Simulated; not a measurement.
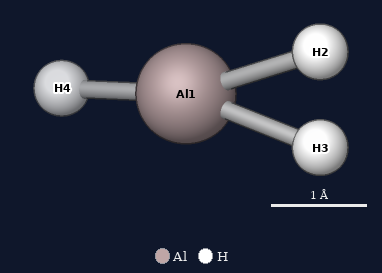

The structure as given in the input (ball-and-stick view, seen at a tilt; atoms are numbered from 1 in the order of the input). Sticks mark near contacts. Bond lengths as drawn: Al–H 1.56 to 1.76 Å.

# Geometry relaxation, with input and output: AlH₃

The run: geometry relaxation of AlH₃. Method and program: RKS B3LYP-D4/def2-SVP.

The input holds or restrains some coordinates. It belongs to a series of runs on one base structure; here: pulled along the bonds that form and break, towards end A. Figures and captions count atoms from 1; the log counts them from 0 in places.

What the program printed
```
The last accepted step is kept in [file] (removed where the run ends without a failure and the disk answers)
Engine: dft, x86_64-unknown-linux-gnu
Functional definition: B3LYP
  parameter a0 = 0.2
  parameter ax = 0.72
  parameter ac = 0.81
  exchange = (1 - a0 - ax)*slater_x + ax*b88_x + a0*exact_x
  correlation = (1 - ac)*vwn_rpa_c + ac*lyp_c
337 factors; integrals over basis functions are off by at most 3.6e-4 eV
mean field evaluation 1: about -6638.2854 eV, gradient 1.4e1 eV
mean field evaluation 2: about -6638.0687 eV, gradient 1.4e1 eV
mean field evaluation 4: about -6639.2818 eV, gradient 5.0e-1 eV
mean field evaluation 8: about -6639.2816 eV, gradient 5.7e-4 eV
mean field -6639.28156330 eV, -243.9890971844 hartree, gradient 8.1e-6 eV, S^2 0.000000; 0 other end points of the search recorded, 0 dependent functions left out
the calculation of the forces begins
reference -6639.28176416 eV, -243.9891045661 hartree; 8, 8 occupied and 25, 25 virtual orbitals, 337 factors
relax step   1: F+E_penalty+E_count = -6639.32909614 eV  Δ(F+E_penalty+E_count) = +0.000e0 eV  max|allowed force component| = 2.696e0 eV/Å  E_restraint = 12.03737619 eV  max|allowed force component, restraints' pulls added| = 2.616e1 eV/Å  Δτ_max = 0.0000 Å  (23 SCF iters, accepted)
  distance H 1 - H 2 = 1.0100 Å
  distance Al 0 - H 1 = 1.7600 Å
  distance Al 0 - H 2 = 1.7600 Å
these checks for a lower state are left out or cut short: starts, cluster_reference, orbital_swaps, neighbouring_geometries, increment
337 factors; integrals over basis functions are off by at most 4.5e-4 eV
mean field evaluation 16: about -6640.5985 eV, gradient 4.6e-3 eV
mean field -6640.59686089 eV, -244.0374334795 hartree, gradient 1.8e-5 eV, S^2 0.000000; 0 other end points of the search recorded, 0 dependent functions left out
the calculation of the forces begins
reference -6640.59706449 eV, -244.0374409616 hartree; 8, 8 occupied and 25, 25 virtual orbitals, 337 factors
relax step   2: F+E_penalty+E_count = -6640.64344292 eV  Δ(F+E_penalty+E_count) = -1.314e0 eV  max|allowed force component| = 2.876e0 eV/Å  E_restraint = 3.81620539 eV  max|allowed force component, restraints' pulls added| = 1.552e1 eV/Å  Δτ_max = 0.1973 Å  (25 SCF iters, accepted)
  distance H 1 - H 2 = 1.3876 Å
  distance Al 0 - H 1 = 1.6850 Å
  distance Al 0 - H 2 = 1.6850 Å
these checks for a lower state are left out or cut short: starts, cluster_reference, orbital_swaps, neighbouring_geometries, increment
337 factors; integrals over basis functions are off by at most 3.8e-4 eV
mean field -6641.81488420 eV, -244.0821950104 hartree, gradient 1.3e-5 eV, S^2 0.000000; 0 other end points of the search recorded, 0 dependent functions left out
the calculation of the forces begins
reference -6641.81508738 eV, -244.0822024771 hartree; 8, 8 occupied and 25, 25 virtual orbitals, 337 factors
relax step   3: F+E_penalty+E_count = -6641.86204901 eV  Δ(F+E_penalty+E_count) = -1.219e0 eV  max|allowed force component| = 2.400e0 eV/Å  E_restraint = 0.44707709 eV  max|allowed force component, restraints' pulls added| = 6.805e0 eV/Å  Δτ_max = 0.2000 Å  (22 SCF iters, accepted)
  distance H 1 - H 2 = 1.6895 Å
  distance Al 0 - H 1 = 1.5794 Å
  distance Al 0 - H 2 = 1.5792 Å
these checks for a lower state are left out or cut short: starts, cluster_reference, orbital_swaps, neighbouring_geometries, increment
337 factors; integrals over basis functions are off by at most 5.4e-4 eV
mean field evaluation 32: about -6642.4752 eV, gradient 1.1e-4 eV
mean field -6642.47515152 eV, -244.1064593869 hartree, gradient 5.4e-6 eV, S^2 0.000000; 0 other end points of the search recorded, 0 dependent functions left out
the calculation of the forces begins
reference -6642.47535677 eV, -244.1064669297 hartree; 8, 8 occupied and 25, 25 virtual orbitals, 337 factors
relax step   4: F+E_penalty+E_count = -6642.52233961 eV  Δ(F+E_penalty+E_count) = -6.603e-1 eV  max|allowed force component| = 1.868e0 eV/Å  E_restraint = 0.07593024 eV  max|allowed force component, restraints' pulls added| = 1.584e0 eV/Å  Δτ_max = 0.1269 Å  (22 SCF iters, accepted)
  distance H 1 - H 2 = 1.9304 Å
  distance Al 0 - H 1 = 1.5670 Å
  distance Al 0 - H 2 = 1.5670 Å
these checks for a lower state are left out or cut short: starts, cluster_reference, orbital_swaps, neighbouring_geometries, increment
337 factors; integrals over basis functions are off by at most 5.8e-4 eV
mean field -6642.51715367 eV, -244.1080029376 hartree, gradient 7.1e-6 eV, S^2 0.000000; 0 other end points of the search recorded, 0 dependent functions left out
the calculation of the forces begins
reference -6642.51735846 eV, -244.1080104634 hartree; 8, 8 occupied and 25, 25 virtual orbitals, 337 factors
relax step   5: F+E_penalty+E_count = -6642.56436392 eV  Δ(F+E_penalty+E_count) = -4.202e-2 eV  max|allowed force component| = 1.893e0 eV/Å  E_restraint = 0.09236402 eV  max|allowed force component, restraints' pulls added| = 5.187e-2 eV/Å  Δτ_max = 0.0231 Å  (19 SCF iters, accepted)
  distance H 1 - H 2 = 1.9355 Å
  distance Al 0 - H 1 = 1.5448 Å
  distance Al 0 - H 2 = 1.5448 Å
```

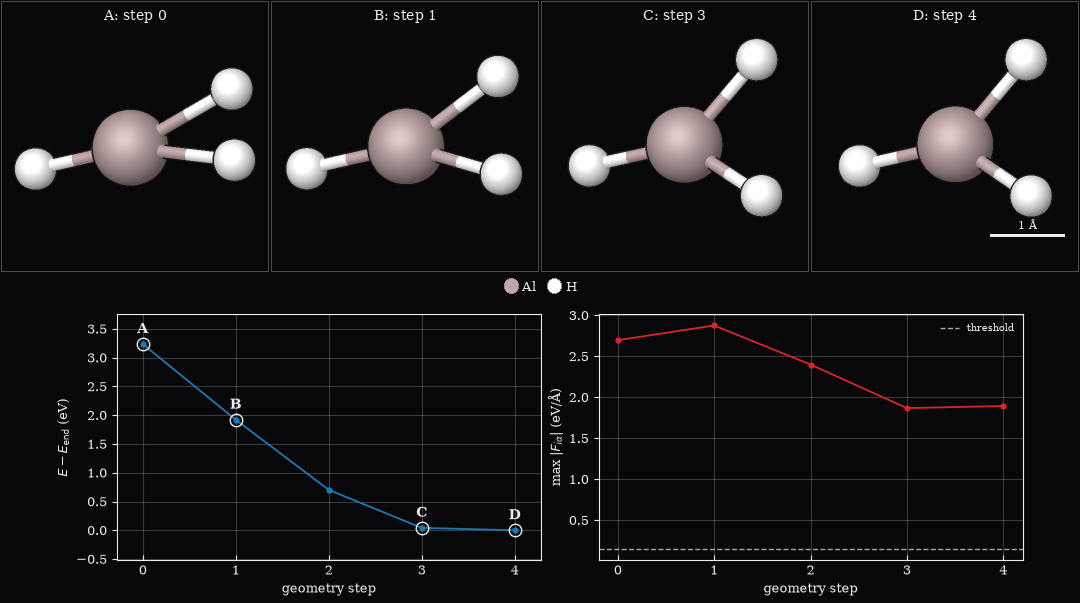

Frames of the restrained relaxation (ball-and-stick view, seen at a tilt) above the curves, on which the letters mark them (the first geometry is step 0 here and step 1 in the log).

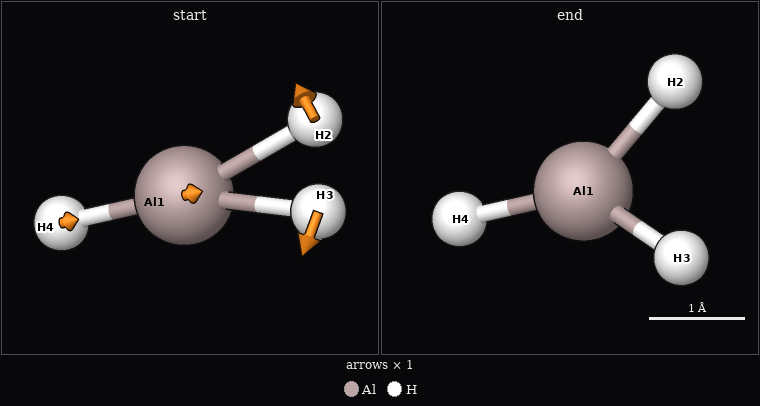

Before (left) and after (right) the restrained relaxation, at one scale (ball-and-stick view, seen at a tilt). The orange arrows give the displacements, at true length. After 4 geometry steps the energy has fallen by 3.235 eV. The largest force component goes from 2.7 to 1.9 eV/Å. The largest moves after the best rigid fit, 0.52 Å, are those of H2 and H3. Largest moves by element: H 0.52 Å, Al 0.24 Å. Among the contacts that change: Al1–H2 1.760 → 1.545 Å, Al1–H4 1.560 → 1.575 Å. Among the angles that change: H2–Al1–H3 33.3° → 77.6°, H2–Al1–H4 163.3° → 141.2°. (Atoms are counted from 1 in the order of the input.)

```
337 factors; integrals over basis functions are off by at most 5.8e-4 eV
mean field -6642.51715367 eV, -244.1080029376 hartree, gradient 7.1e-6 eV, S^2 0.000000; 1 other end points of the search recorded, 0 dependent functions left out
the calculation of the forces begins
reference -6642.51735846 eV, -244.1080104634 hartree; 8, 8 occupied and 25, 25 virtual orbitals, 337 factors
Total energy: -6642.56456871 eV, -244.1097454080 hartree
Atom 0 at     0.211992    -0.000268     0.122461 Å, force     0.587016     0.001503     0.338694 eV/Å
Atom 1 at     0.770935     0.000033     1.562551 Å, force    -1.305836    -0.000466     1.524167 eV/Å
Atom 2 at     1.738603     0.000038    -0.113633 Å, force     0.666950    -0.000456    -1.892921 eV/Å
Atom 3 at    -1.152330     0.000197    -0.665280 Å, force     0.051870    -0.000581     0.030060 eV/Å
Dipole moment:    -0.251186    -0.000349    -0.144972 e Å
```

Trajectory as extended XYZ (Å, eV, eV/Å), 5 frames, from step=1 to step=5
```
4
Properties=species:S:1:pos:R:3:forces:R:3 step=1 energy=-6639.32910
Al    0.0000    0.0000    0.0000    2.2529   0.0000   1.3005
H     1.2076    0.0000    1.2804   -2.3605   0.0000   1.3046
H     1.7126    0.0000    0.4057   -0.0504   0.0000  -2.6965
H    -1.3510    0.0000   -0.7800    0.1580   0.0000   0.0914
4
Properties=species:S:1:pos:R:3:forces:R:3 step=2 energy=-6640.64344
Al    0.0807    0.0000    0.0466    1.8751   0.0000   1.0828
H     1.0636    0.0000    1.4153   -2.5656   0.0000   1.3080
H     1.7574    0.0000    0.2136   -0.1498   0.0000  -2.8759
H    -1.3325    0.0000   -0.7693    0.8402   0.0000   0.4851
4
Properties=species:S:1:pos:R:3:forces:R:3 step=3 energy=-6641.86205
Al    0.1414   -0.0069    0.0818    2.0984   0.0340   1.2122
H     0.8748    0.0018    1.4806   -1.8290  -0.0130   1.6312
H     1.7193    0.0018    0.0172    0.4997  -0.0129  -2.3996
H    -1.1663    0.0033   -0.6735   -0.7692  -0.0081  -0.4438
4
Properties=species:S:1:pos:R:3:forces:R:3 step=4 energy=-6642.52234
Al    0.1938    0.0095    0.1122    1.2959  -0.0540   0.7468
H     0.7805   -0.0027    1.5652   -1.4345   0.0184   1.2521
H     1.7454   -0.0027   -0.1068    0.3669   0.0184  -1.8678
H    -1.1505   -0.0041   -0.6644   -0.2283   0.0172  -0.1310
4
Properties=species:S:1:pos:R:3:forces:R:3 step=5 energy=-6642.56436
Al    0.2120   -0.0003    0.1225    0.5870   0.0015   0.3387
H     0.7709    0.0000    1.5626   -1.3058  -0.0005   1.5242
H     1.7386    0.0000   -0.1136    0.6670  -0.0005  -1.8929
H    -1.1523    0.0002   -0.6653    0.0519  -0.0006   0.0301
```

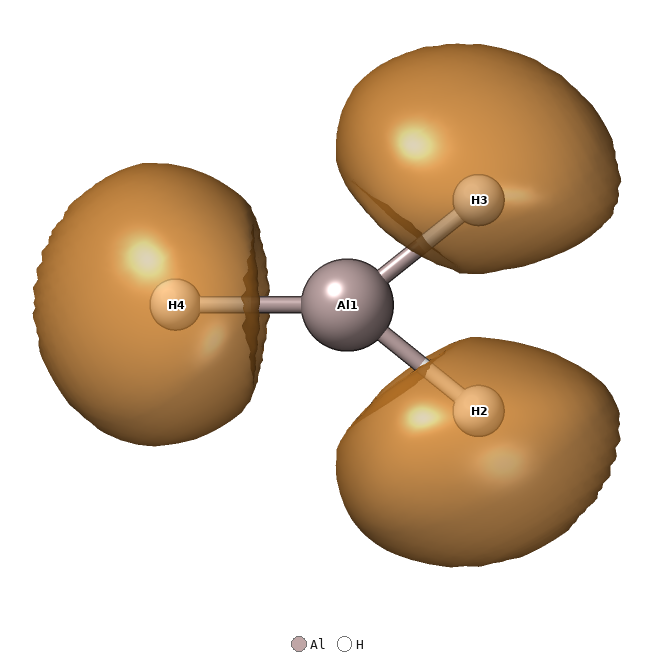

Isosurface of the electron localisation function at 0.8 (orange), seen face on. Core shells and regions of very low density are left out. Profiles from the grid: Al–H (1.54 Å): the ELF climbs to about 1 towards the hydrogen, as it does in any bond to H.

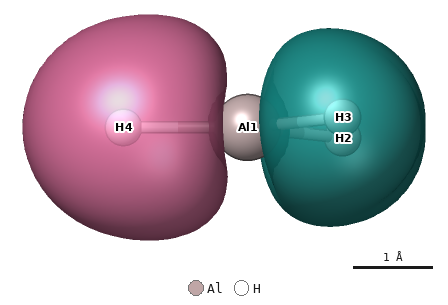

The HOMO−1 at ±0.08 Å⁻³ᐟ² (teal and pink are the two phases), seen from the side. Its weight (Hirshfeld) is mainly on H4 (40 %), Al1 (35 %), H2 (15 %) and H3 (15 %); it is symmetric in the molecular plane (σ or in-plane lone-pair type). Its energy is −9.24 eV.

This output came from the following input.

Input file
```yaml
crystal:
  periodic: [false, false, false]
  atoms:
    - { symbol: Al, position_ang: [0.0, 0.0, 0.0] }
    - { symbol: H, position_ang: [1.2076, 0.0, 1.2804] }
    - { symbol: H, position_ang: [1.7126, 0.0, 0.4057] }
    - { symbol: H, position_ang: [-1.351, 0.0, -0.78] }
basis:
  gaussian: { orbitals: def2-SVP }
hamiltonian:
  xc: b3lyp
  dispersion: d4
relax:
  f_tol: 0.15
  max_steps: 25
  restrain:
    - { distance: [1, 2], at: 1.86, k: 30.0 }
    - { distance: [0, 1], at: 1.56, k: 30.0 }
    - { distance: [0, 2], at: 1.56, k: 30.0 }
output:
  orbitals: {}
```

Launch command:
```bash
dft run input.yaml --threads 1 --pin off --max-ram 2048MiB --backend cpu --events-out ev --progress --plain --runs-dir out
```

Summary

| quantity | value |
| --- | --- |
| outcome | converged under the restraints of the input |
| total energy | −6642.5646 eV |
| mean-field energy | −6642.5174 eV |
| largest force (length of the vector) at the end, held atoms and coordinates included | 2.007 eV/Å |
| hardware | 1 thread of Intel Xeon (Granite Rapids), 192 GiB of memory available, shared host |
| wall time | 1.5 s |
| peak memory | 0.093 GiB |
